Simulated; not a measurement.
# C(111) with OH on 25 % of the top atoms and H on the rest: bands and core levels

What would XPS and angle-resolved spectra of C(111) with OH on 25 % of the top atoms and H on the rest look like?

Calculated with an electronic-structure code; DFT, PBE, plane-wave PAW, scalar-relativistic; PAW set soft_1.

**1. Set-up**

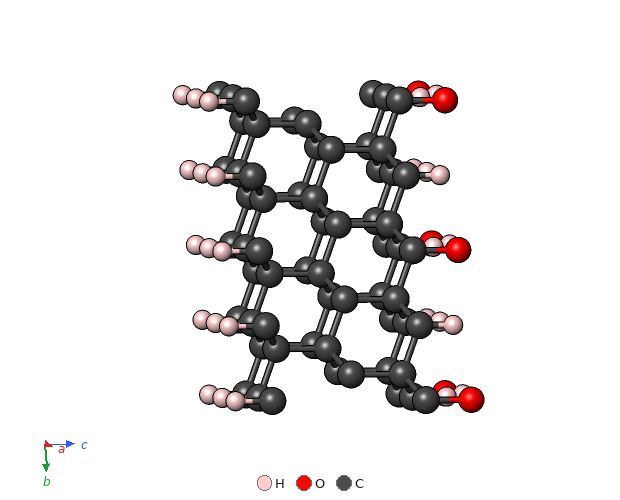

Start, viewed from the side, with the c axis across the page; hydrogen pink, oxygen red, carbon dark grey. 1×2×1 cells are drawn. Some periodic images of atoms are drawn too.

The cell holds 33 atoms: 8 H, 1 O and 24 C. Its edges and angles: a = 5.044 Å, b = 5.044 Å, c = 21.514 Å, α = 90.0°, β = 90.0°, γ = 60.0°. It derives from C. How the cell was made: terminated face; group: OH; share of top atoms: 0.25; rest: H; oxygen in back bonds: 0; lower face: H. Regions: ad, 5 atoms (1 O and 4 H); L1, 4 atoms (4 C); L2, 4 atoms (4 C); L3, 4 atoms (4 C); mid, 4 atoms (4 C); rest, 12 atoms (8 C and 4 H). Vacuum lies along c.

**2. Relaxing the atoms**

Levels and vacuum steps follow bond lengths, so the atoms are relaxed first. 12 atoms are held to stand for the bulk. A dipole correction cancels the field between unlike faces.

The input, input.yaml:

```yaml
crystal:
  lattice:
    - [5.044499777, 0.0, 0.0]
    - [2.5222498885, 4.3686649563, 0.0]
    - [0.0, 0.0, 21.5136689229]
  atoms:
    - { symbol: H, position: [0.174447426, 0.0, 0.674625466] }
    - { symbol: O, position: [0.0, 0.0, 0.656032636] }
    - { symbol: H, position: [0.5, 0.0, 0.639763909] }
    - { symbol: H, position: [0.0, 0.5, 0.639763909] }
    - { symbol: H, position: [0.5, 0.5, 0.639763909] }
    - { symbol: C, position: [0.0, 0.0, 0.592352191] }
    - { symbol: C, position: [0.5, 0.0, 0.592352191] }
    - { symbol: C, position: [0.0, 0.5, 0.592352191] }
    - { symbol: C, position: [0.5, 0.5, 0.592352191] }
    - { symbol: C, position: [0.833333333, 0.333333333, 0.568420796] }
    - { symbol: C, position: [0.333333333, 0.333333333, 0.568420796] }
    - { symbol: C, position: [0.833333333, 0.833333333, 0.568420796] }
    - { symbol: C, position: [0.333333333, 0.833333333, 0.568420796] }
    - { symbol: C, position: [0.833333333, 0.333333333, 0.496626612] }
    - { symbol: C, position: [0.333333333, 0.333333333, 0.496626612] }
    - { symbol: C, position: [0.833333333, 0.833333333, 0.496626612] }
    - { symbol: C, position: [0.333333333, 0.833333333, 0.496626612] }
    - { symbol: C, position: [0.166666667, 0.166666667, 0.472695217] }
    - { symbol: C, position: [0.666666667, 0.166666667, 0.472695217] }
    - { symbol: C, position: [0.166666667, 0.666666667, 0.472695217] }
    - { symbol: C, position: [0.666666667, 0.666666667, 0.472695217] }
    - { symbol: C, position: [0.166666667, 0.166666667, 0.400901033] }
    - { symbol: C, position: [0.666666667, 0.166666667, 0.400901033] }
    - { symbol: C, position: [0.166666667, 0.666666667, 0.400901033] }
    - { symbol: C, position: [0.666666667, 0.666666667, 0.400901033] }
    - { symbol: C, position: [0.0, 0.0, 0.376969639] }
    - { symbol: C, position: [0.5, 0.0, 0.376969639] }
    - { symbol: C, position: [0.0, 0.5, 0.376969639] }
    - { symbol: C, position: [0.5, 0.5, 0.376969639] }
    - { symbol: H, position: [0.0, 0.0, 0.325374534] }
    - { symbol: H, position: [0.5, 0.0, 0.325374534] }
    - { symbol: H, position: [0.0, 0.5, 0.325374534] }
    - { symbol: H, position: [0.5, 0.5, 0.325374534] }
kpoints:
  mp_grid: { grid: [6, 6, 1] }
scf:
  occupations: { method: fermi_dirac, width: 0.02 }
  n_extra_bands: 23
hamiltonian:
  xc: pbe
  pseudopotentials: { kind: paw, paw: { folder: soft_1 } }
output:
  forces: true
  write_potential: true
  volumetric_format: []
efield:
  axis: 3
  dipole_correction: true
relax:
  f_tol: 0.03
  max_steps: 70
  constraints: [{ sites: [21, 22, 23, 24, 25, 26, 27, 28, 29, 30, 31, 32] }]
```

The run is started by

```sh
$ dft run input.yaml --threads 4 --pin off --max-ram 11264MiB --backend cpu --events-out ev --progress --plain --runs-dir out
```

Numbers of over 12 decimals in the logs are rounded to 6 here.

The log of the run:

```text
scf.n_extra_bands = 23 over 55 filled bands (N_el = 110.0): the run solves 78 bands
Engine: dft, x86_64-unknown-linux-gnu
Pseudopotentials: kind: paw
Pseudopotential: H, paw, valence charge 1, recommended cutoff 420 eV (normal), soft_1/H.paw
Pseudopotential: O, paw, valence charge 6, recommended cutoff 420 eV (normal), soft_1/O.paw
Pseudopotential: C, paw, valence charge 4, recommended cutoff 420 eV (normal), soft_1/C.paw
Functional definition: PBE
  parameter kappa = 0.804
  parameter beta = 0.066725
  exchange = pbe_x(kappa = kappa, mu = beta*pi^2/3)
  correlation = pbe_c(beta = beta)
Crystal: 33 atoms, lattice volume = 474.112 Å³
Basis set: ecut = 420 eV, 9317 PW (Γ), exchange–correlation on 72×72×288 points (8 copies of the dense FFT grid, shifted against one another)
Bands: 78, of which v1, the nominal top of the filled ones, is band 55 counted from 1 (54 counted from 0)
Symmetry: 1 space group operations
Space group: P1 (ITA 1), of the structure as read, at distance tolerance 7.8e-5 Å
k-points: 20 of 36 (time reversal used)
Non-local potential: H, projectors of the file, l = 0: 2, l = 1: 1
Non-local potential: O, projectors of the file, l = 0: 2, l = 1: 2, l = 2: 1
Non-local potential: C, projectors of the file, l = 0: 2, l = 1: 2, l = 2: 1
PAW form: soft (Blöchl's): semilocal exchange-correlation on the pseudo side does not see the compensation charge
PAW one-centre angular grid: H, 110 points (default); XC on 64 Gauss nodes
PAW one-centre angular grid: O, 110 points (default); XC on 64 Gauss nodes
PAW one-centre angular grid: C, 110 points (default); XC on 64 Gauss nodes
Initial density: superposition of atomic densities (neutral atoms: chi_scale 0, normalization atom)
Initial wavefunctions: pseudopotential atomic-orbital guess
Functional: x = pbe(κ = 0.804, μ = 0.219515), c = pbe(β = 0.066725)
SCF iter   1: F=—  HF=-6727.245837 eV  |F-HF|=—  |Δ(HF+E_count)|=         —  Δρ=9.15e-2  dr2=3.53e1  ethr=3.10e-3  p=-0.000 e·Å  D=-2.14e-7 V/Å  ΔV_dip=0.00 eV  dr2_dipole=2.03e-2  V_vac-E_F(+/−)=7.07/7.07 eV  ⟨swp⟩=9.4  Hψ=10058  notcnv=0  defer=149
efield: sawtooth ramp at fractional position 0.9500 (placed from the atoms, in the widest stretch of the axis that holds none; the zero of the levels goes with the place), width 0.1000; the density the first Hamiltonian is built on has a dipole p = -0.000 e·Å; the dipole correction subtracts the counter field D = -2.14e-7 V/Å, which shifts the + side's vacuum level by +0.00 eV against the − side's; the planar-averaged density in the ramp window peaks in size at 3.2e-6 e/Å³
preconditioner: auto → Resta (q_TF=auto, 2.139 Å⁻¹)  ε∞=2.1  [insulator: Δε(μ)=5.985 eV  Ē_g=16.693 eV  σ=0.020 eV  W_gap=1.00  n_scr=80 (ndim 8)  ℏωp=17.9 eV  f_vac=0.554  D(μ)=0.00/eV (n_scr^D=0)  ε∞_Penn≈2.1  vacuum switching on, ρ_ref=2.0e-2 e/Å³]
SCF iter   2: F=—  HF=-6716.698411 eV  |F-HF|=—  |Δ(HF+E_count)|=    1.05e1  Δρ=4.25e-2  dr2=6.18e0  ethr=3.10e-3  p=-0.090 e·Å  D=-3.42e-2 V/Å  ΔV_dip=0.74 eV  dr2_dipole=1.17e-2  V_vac-E_F(+/−)=4.22/3.49 eV  ⟨swp⟩=6.5  Hψ=3668  notcnv=0  defer=349
SCF iter   3: F=—  HF=-6714.999027 eV  |F-HF|=—  |Δ(HF+E_count)|=    1.70e0  Δρ=1.17e-2  dr2=5.15e-1  ethr=3.10e-3  p=0.040 e·Å  D=1.53e-2 V/Å  ΔV_dip=-0.33 eV  dr2_dipole=2.71e-2  V_vac-E_F(+/−)=2.39/2.72 eV  ⟨swp⟩=12.3  Hψ=5219  notcnv=0  defer=364
SCF iter   4: F=—  HF=-6714.905380 eV  |F-HF|=—  |Δ(HF+E_count)|=   9.36e-2  Δρ=3.68e-3  dr2=4.01e-2  ethr=4.69e-4  p=-0.052 e·Å  D=-1.98e-2 V/Å  ΔV_dip=0.43 eV  dr2_dipole=3.96e-3  V_vac-E_F(+/−)=2.57/2.14 eV  ⟨swp⟩=8.8  Hψ=3486  notcnv=0  defer=373
SCF iter   5: F=—  HF=-6714.907293 eV  |F-HF|=—  |Δ(HF+E_count)|=   1.91e-3  Δρ=1.06e-3  dr2=3.48e-3  ethr=3.64e-5  p=-0.017 e·Å  D=-6.54e-3 V/Å  ΔV_dip=0.14 eV  dr2_dipole=2.77e-4  V_vac-E_F(+/−)=2.39/2.25 eV  ⟨swp⟩=6.9  Hψ=3199  notcnv=0  defer=376
SCF iter   6: F=—  HF=-6714.909166 eV  |F-HF|=—  |Δ(HF+E_count)|=   1.87e-3  Δρ=3.13e-4  dr2=4.25e-4  ethr=3.17e-6  p=-0.027 e·Å  D=-1.03e-2 V/Å  ΔV_dip=0.22 eV  dr2_dipole=8.97e-5  V_vac-E_F(+/−)=2.44/2.22 eV  ⟨swp⟩=5.3  Hψ=2814  notcnv=0  defer=364
SCF iter   7: F=—  HF=-6714.909429 eV  |F-HF|=—  |Δ(HF+E_count)|=   2.62e-4  Δρ=1.07e-4  dr2=5.09e-5  ethr=3.86e-7  p=-0.021 e·Å  D=-8.20e-3 V/Å  ΔV_dip=0.18 eV  dr2_dipole=7.44e-6  V_vac-E_F(+/−)=2.41/2.24 eV  ⟨swp⟩=3.2  Hψ=2670  notcnv=0  defer=359
SCF iter   8: F=-6714.909456 eV  HF=-6714.909453 eV  |F-HF|=3.03e-6  |Δ(HF+E_count)|=   2.47e-5  Δρ=3.34e-5  dr2=2.68e-6  ethr=2.05e-8  p=-0.023 e·Å  D=-8.63e-3 V/Å  ΔV_dip=0.19 eV  dr2_dipole=3.25e-8  V_vac-E_F(+/−)=2.42/2.23 eV  ⟨swp⟩=12.0  Hψ=14924  notcnv=0
SCF 1 converged in 8 iterations: F = -6714.909456 eV  dr2 = 2.68e-6
  greatest PAW one-centre occupation: 0.862 electrons in one spin orbital (limit 2), on the O atom at site 1 (counted from 0), in its partial waves of l = 0
relax step   1: F+E_penalty+E_count = -6714.90945640 eV  Δ(F+E_penalty+E_count) = +0.000e0 eV  max|allowed force component| = 3.881e0 eV/Å  Δτ_max = 0.0000 Å  (8 SCF iters, dr2 threshold 2.25e-5 eV, accepted)
Initial density: handed on by an earlier stage of this run
Initial wavefunctions: those handed on with the density
iter 1 solved again at ethr=1.28e-4 eV; its pass at ethr=3.10e-3 eV (dr2=1.41e-1 eV) is discarded
SCF iter   1: F=—  HF=-6715.379028 eV  |F-HF|=—  |Δ(HF+E_count)|=         —  Δρ=8.19e-3  dr2=1.38e-1  ethr=1.28e-4  p=-0.023 e·Å  D=-8.63e-3 V/Å  ΔV_dip=0.19 eV  dr2_dipole=3.60e-5  V_vac-E_F(+/−)=2.43/2.24 eV  ⟨swp⟩=4.6  Hψ=6731  notcnv=0  defer=362
efield: sawtooth ramp at fractional position 0.9500 (handed on by an earlier solve), width 0.1000; the density the first Hamiltonian is built on has a dipole p = -0.023 e·Å; the dipole correction subtracts the counter field D = -8.63e-3 V/Å, which shifts the + side's vacuum level by +0.19 eV against the − side's; the planar-averaged density in the ramp window peaks in size at 5.2e-6 e/Å³
preconditioner: auto → Resta (q_TF=auto, 2.139 Å⁻¹)  ε∞=2.3  [insulator: Δε(μ)=2.779 eV  Ē_g=15.474 eV  σ=0.020 eV  W_gap=1.00  n_scr=80 (ndim 8)  ℏωp=17.9 eV  f_vac=0.578  D(μ)=0.00/eV (n_scr^D=0)  ε∞_Penn≈2.3  vacuum switching on, ρ_ref=1.7e-2 e/Å³]
SCF iter   2: F=—  HF=-6715.350660 eV  |F-HF|=—  |Δ(HF+E_count)|=   2.84e-2  Δρ=3.68e-3  dr2=2.30e-2  ethr=1.26e-4  p=-0.025 e·Å  D=-9.73e-3 V/Å  ΔV_dip=0.21 eV  dr2_dipole=3.03e-4  V_vac-E_F(+/−)=2.46/2.25 eV  ⟨swp⟩=5.0  Hψ=2593  notcnv=0  defer=357
[...]
preconditioner: auto → Resta (q_TF=auto, 2.139 Å⁻¹)  ε∞=2.4  [insulator: Δε(μ)=2.863 eV  Ē_g=15.139 eV  σ=0.020 eV  W_gap=1.00  n_scr=80 (ndim 8)  ℏωp=17.9 eV  f_vac=0.577  D(μ)=0.00/eV (n_scr^D=0)  ε∞_Penn≈2.4  vacuum switching on, ρ_ref=1.7e-2 e/Å³]
SCF iter   2: F=—  HF=-6715.433024 eV  |F-HF|=—  |Δ(HF+E_count)|=   5.37e-5  Δρ=1.01e-5  dr2=3.51e-7  ethr=1.27e-9  p=-0.064 e·Å  D=-2.43e-2 V/Å  ΔV_dip=0.52 eV  dr2_dipole=4.20e-9  V_vac-E_F(+/−)=2.77/2.24 eV  ⟨swp⟩=2.0  Hψ=2302  notcnv=0  defer=350
SCF iter   3: F=-6715.433025 eV  HF=-6715.433025 eV  |F-HF|=5.18e-8  |Δ(HF+E_count)|=   2.48e-7  Δρ=4.80e-6  dr2=9.41e-8  ethr=9.09e-11  p=-0.064 e·Å  D=-2.44e-2 V/Å  ΔV_dip=0.52 eV  dr2_dipole=2.16e-9  V_vac-E_F(+/−)=2.77/2.24 eV  ⟨swp⟩=10.3  Hψ=10979  notcnv=0
SCF 12 converged in 3 iterations: F = -6715.433025 eV  dr2 = 9.41e-8
relax step  12: F+E_penalty+E_count = -6715.43302459 eV  Δ(F+E_penalty+E_count) = -3.706e-7 eV  max|allowed force component| = 9.714e-3 eV/Å  Δτ_max = 0.0000 Å  (3 SCF iters, accepted)
NSCF: frozen V_eff on 20 k-points
the band table was solved once a step of the walk had ended and its energy, with any forces and stress, was formed, with the checks that follow a solve (12183 applications of the Hamiltonian). They found nothing against the state; the energy, forces and stress were not computed again (output.eigenvalues in the input reference)
WARN: The output density's exchange-correlation potential varies sharply where the density is thin. Do not read a vacuum level from v_tot or v_xc, or from such a field of the output density. On a cell that repeats whose density bears no net charge and no dipole along the vacuum's axis use v_es (v_loc + v_h of the components); under efield.dipole_correction with no amplitude use v_es + v_field, which holds any externa [...]
SCF converged after 3 iterations
Free energy (F): -6715.433025 eV
Harris-Foulkes:  -6715.433025 eV  (|F-HF|=5.18e-8)
Internal energy: -6715.433025 eV  (E = F + TS)
E sigma→0 (E₀):  -6715.433025 eV
Fermi energy:    2.775150 eV
Dipole field:    D = -0.024311 V/Å  (p = -0.063698 e·Å, saw-weighted, corrected)
Work function:   Φ+ = 2.7658 eV   Φ− = 2.2427 eV
Levels:          The Fermi level and band energies are counted from a zero that moves with the ramp; work functions are not
--- Per-component energies (eV) ---
  E_band       = -780.591224
  E_kinetic    = 2431.080856
  E_local      = -81475.105355  (includes V_loc(G=0)·N_el)
  E_nonlocal   = 608.346703
  E_hartree    = 39742.294720
  E_xc         = -1285.950542
  E_vxc        = -1594.423959  (∫ρ·V_xc dr)
  E_paw        = -2567.252747  (= ΣΔE_a)
  E_vpaw       = -234.750307  (= ΣTr[D̂ρ^β])
  E_aug_tail   = -0.007254  (compensation charges beyond the density's cutoff)
  E_efield     = 0.000774  (sawtooth field / dipole correction)
  E_vefield    = -0.317271  (∫n·V_field dr)
  E_ewald      = 35831.159820
  E_smearing   = -0.000000  (= −TS)
  E_closure    = -0.000000  (closes the sum)
  Σ components = -6715.433025   (vs F -6715.433025, Δ=0.00e0)
--- Forces (eV/Å), atoms counted from 1 ---
  atom   1  H      0.00086712     0.00386604     0.00323573
  atom   2  O     -0.00145457    -0.00027892    -0.00971431
  atom   3  H     -0.00215567     0.00193036     0.00505378
  atom   4  H      0.00071642    -0.00166452     0.00385652
  atom   5  H      0.00217453     0.00045898     0.00516595
  atom   6  C     -0.00008808    -0.00031602    -0.00014117
  atom   7  C     -0.00014113     0.00001530    -0.00038738
  atom   8  C     -0.00026918    -0.00063777     0.00080548
  atom   9  C      0.00036596     0.00007102    -0.00125604
  atom  10  C     -0.00067895     0.00047073    -0.00077420
  atom  11  C      0.00038749     0.00038977    -0.00062791
  atom  12  C     -0.00234086    -0.00092708    -0.00071160
  atom  13  C      0.00015214    -0.00044859    -0.00091580
  atom  14  C     -0.00043060    -0.00016453    -0.00117101
  atom  15  C      0.00019766    -0.00014816    -0.00134089
  atom  16  C      0.00128169     0.00045770    -0.00059199
  atom  17  C     -0.00047240    -0.00033143    -0.00105728
  atom  18  C      0.00004279    -0.00031881    -0.00071040
  atom  19  C     -0.00013005    -0.00009010    -0.00008480
  atom  20  C     -0.00000896    -0.00009986    -0.00000382
  atom  21  C     -0.00018037    -0.00010001     0.00074052
  atom  22  C     -0.01123513    -0.00839997    -0.90417015
  atom  23  C      0.00996293    -0.00676202    -0.90353087
  atom  24  C      0.00081311     0.01122355    -0.90216408
  atom  25  C      0.00165539     0.00126005    -0.83859079
  atom  26  C      0.00069782     0.00049879     0.76270675
  atom  27  C     -0.00055328     0.00108039     0.77981550
  atom  28  C      0.00058512    -0.00104916     0.78097076
  atom  29  C      0.00000543    -0.00010129     0.78233702
  atom  30  H     -0.00042065    -0.00036774     0.10964362
  atom  31  H      0.00030102    -0.00116044     0.11097420
  atom  32  H     -0.00075927     0.00074949     0.11111374
  atom  33  H      0.00123266     0.00066739     0.11149421
  max |Σ_I F_I| component: 2.27e-4 eV/Å
--- Band table (eV; the first three rows and the last of 20) ---
  k-point 0: bands = [... 51 lower, 0.2625, 0.3311, 1.3135, 1.3416, 4.2044, 4.4788, 5.5913, 6.3433, ... 19 higher]
  k-point 1: bands = [... 51 lower, -0.1619, -0.0226, 0.6348, 1.0623, 4.3763, 4.6398, 5.7809, 6.5006, ... 19 higher]
  k-point 2: bands = [... 51 lower, -0.8572, -0.6676, -0.2151, 0.4133, 4.8666, 5.0942, 6.3200, 6.4091, ... 19 higher]
  k-point 19: bands = [... 51 lower, -0.7053, -0.6175, -0.3619, -0.1928, 5.6042, 5.6215, 5.7229, 6.4144, ... 19 higher]
--- Relaxed structure (12 steps of the walk, 10 accepted, 0 SCFs on fresh bases) ---
  F+E_penalty+E_count = -6715.43302459 eV   max|allowed force component| = 9.714e-3 eV/Å
  atoms:
    - { symbol: H, position: [0.099528, 0.085513, 0.675961] }
    - { symbol: O, position: [-0.011000, -0.010685, 0.659464] }
    - { symbol: H, position: [0.505794, -0.000399993, 0.642852] }
    - { symbol: H, position: [-0.000433438, 0.505124, 0.642842] }
    - { symbol: H, position: [0.499490, 0.498841, 0.642838] }
    - { symbol: C, position: [-0.000508918, -0.000658869, 0.592550] }
    - { symbol: C, position: [0.499575, 0.000335153, 0.591505] }
    - { symbol: C, position: [0.000403464, 0.499437, 0.591513] }
    - { symbol: C, position: [0.499797, 0.499593, 0.591651] }
    - { symbol: C, position: [0.832720, 0.333665, 0.568910] }
    - { symbol: C, position: [0.333371, 0.333308, 0.568640] }
    - { symbol: C, position: [0.833053, 0.832876, 0.568838] }
    - { symbol: C, position: [0.333783, 0.832566, 0.568931] }
    - { symbol: C, position: [0.833697, 0.332661, 0.496736] }
    - { symbol: C, position: [0.333311, 0.333259, 0.496622] }
    - { symbol: C, position: [0.833669, 0.833636, 0.496708] }
    - { symbol: C, position: [0.332707, 0.833659, 0.496742] }
    - { symbol: C, position: [0.166662, 0.166633, 0.472725] }
    - { symbol: C, position: [0.666665, 0.166698, 0.472730] }
    - { symbol: C, position: [0.166731, 0.666630, 0.472734] }
    - { symbol: C, position: [0.666673, 0.666637, 0.472896] }
    - { symbol: C, position: [0.166667, 0.166667, 0.400901033] }
    - { symbol: C, position: [0.666667, 0.166667, 0.400901033] }
    - { symbol: C, position: [0.166666667, 0.666667, 0.400901033] }
    - { symbol: C, position: [0.666667, 0.666667, 0.400901033] }
    - { symbol: C, position: [0.0, 0.0, 0.376969639] }
    - { symbol: C, position: [0.5, 0.0, 0.376969639] }
    - { symbol: C, position: [-5.551115123125783e-17, 0.500000, 0.376969639] }
    - { symbol: C, position: [0.500000, 0.500000, 0.376969639] }
    - { symbol: H, position: [0.0, 0.0, 0.325374534] }
    - { symbol: H, position: [0.5, 0.0, 0.325374534] }
    - { symbol: H, position: [-5.551115123125783e-17, 0.500000, 0.325374534] }
    - { symbol: H, position: [0.500000, 0.500000, 0.325374534] }
```

It took 6.5 min on 4 threads of Intel Xeon at 2.50GHz (Skylake/Cascade Lake), shared host; peak memory 1.3 GiB.

Step by step:

```csv
step,energy less that of the first step (eV),largest force component (eV/Å)
1,0.0000,3.8811
2,-0.4399,1.1226
3,-0.5101,0.4347
4,-0.5163,0.0854
5,-0.5197,0.1263
6,-0.4699,1.6936
7,-0.5223,0.0224
8,-0.5219,0.3223
9,-0.5230,0.0294
10,-0.5232,0.1263
11,-0.5236,0.0095
12,-0.5236,0.0097
```

Relaxation steps 6, 8 were tried and not accepted.

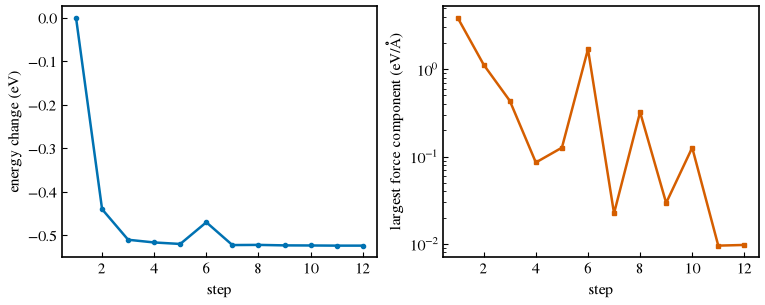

Energy and largest force along the relaxation.

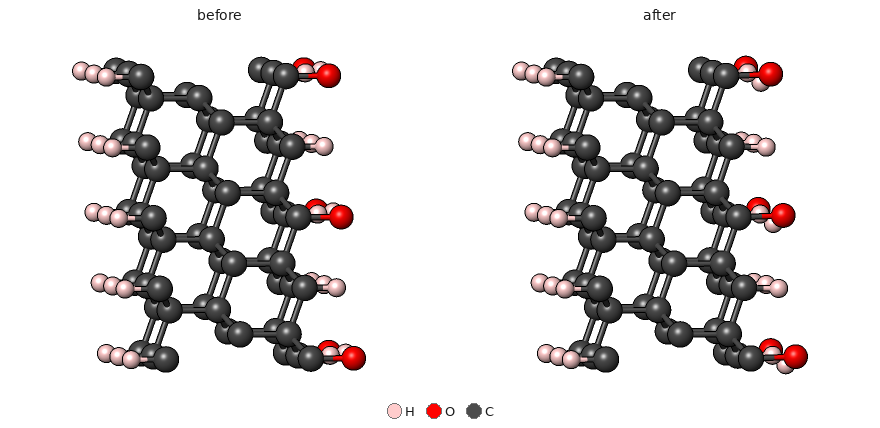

The structure before and after the relaxation, drawn at the same scale.

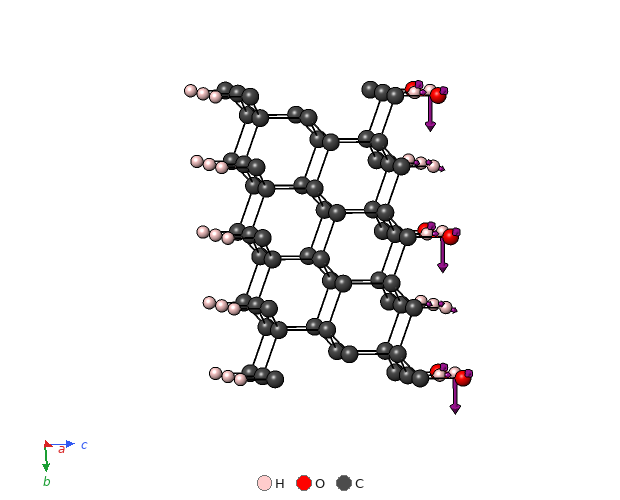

Displacements in the relaxation, exaggerated; the longest in the cell stands for 0.41 Å. 1×2×1 cells are drawn. Some periodic images of atoms are drawn too.

The atoms that moved most (Å):

```csv
atom,dx,dy,dz,length
H1,-0.162,0.374,0.029,0.408
O2,-0.082,-0.047,0.074,0.120
H3,0.028,-0.002,0.066,0.072
H4,0.011,0.022,0.066,0.071
H5,-0.005,-0.005,0.066,0.067
C7,-0.001,0.001,-0.018,0.018
C8,0.001,-0.002,-0.018,0.018
C9,-0.002,-0.002,-0.015,0.015
```

Numbers from this step:

- free energy: -6715.4330 eV
- Fermi energy: 2.775 eV
- symmetry operations: 1
- gap on the k-mesh: 2.863 eV
- ionisation potential, upper face: 4.200 eV
- upper vacuum level less the lowest empty level (Kohn–Sham affinity): 1.337 eV
- ionisation potential, lower face: 3.676 eV

The relaxation ends 16 meV an atom lower, with a largest force component of 0.0097 eV/Å on the free atoms.

(Part 1 of 4 ends here.)

[Logs are printed without paths, hosts, clocks, repeated set-up lines and the standing remarks that a program may print on its own settings, such as how far it seeks lower states.]

[Hosts, paths, dates, database ids (printed as entryN), source tags and the programs' standing remarks are cut or masked in the printed files.]

[Maps of the electrostatic potential energy from the program leave out the sawtooth potential of an applied field or a dipole correction, so their vacuum need not be flat; work functions include it.]
